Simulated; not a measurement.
# Composition and structure: amorphous HfO₂–Y₂O₃ solids

Five cells of 79 to 91 atoms were melted with the pair potential of Pedone and co-workers (2006) and cooled at 50 K/ps, then relaxed with PBE, cells included. Y and Hf took the place of Er and Zr after the quench. Neighbours are counted within 2.8 Å of Hf and 3.1 Å of Y in all cells; bars show the error that counting so few atoms brings.

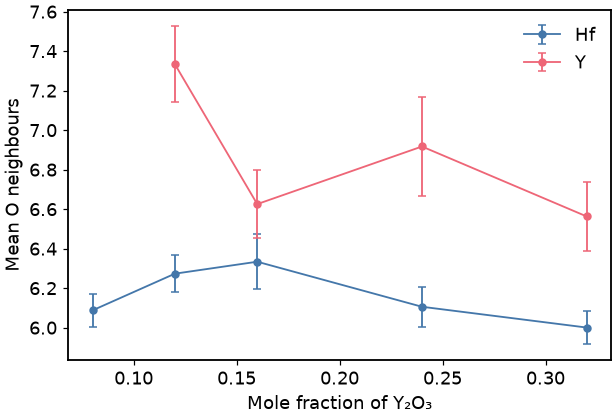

The mean number of O neighbours of a Hf atom stays between 6.00 and 6.33, with no trend beyond the scatter of cells this small. The mean number of O neighbours of a Y atom stays between 6.56 and 7.33. Cells with fewer than six Y atoms have no point for Y.

Unless a measurement is named, the values are calculated.

What the underlying runs cost (cell relaxation, PBE, k-mesh 1×1×1, cutoff 420 eV), on shared hosts:

| formula | atoms | hardware | wall time |
| --- | --- | --- | --- |
| Y4Hf23O52 | 79 | 4 threads of Arm Neoverse N1 | 12 min |
| Y6Hf22O53 | 81 | 4 threads of Intel Xeon 6975P-C (Granite Rapids) | 2.4 min |
| Y8Hf21O54 | 83 | 4 threads of Intel Xeon 6975P-C (Granite Rapids) | 4.8 min |
| Y12Hf19O56 | 87 | 4 threads of Intel Xeon 6975P-C (Granite Rapids) | 3.1 min |
| Y16Hf17O58 | 91 | 4 threads of Intel Xeon at 2.80GHz (Skylake/Cascade Lake) | 5.1 min |
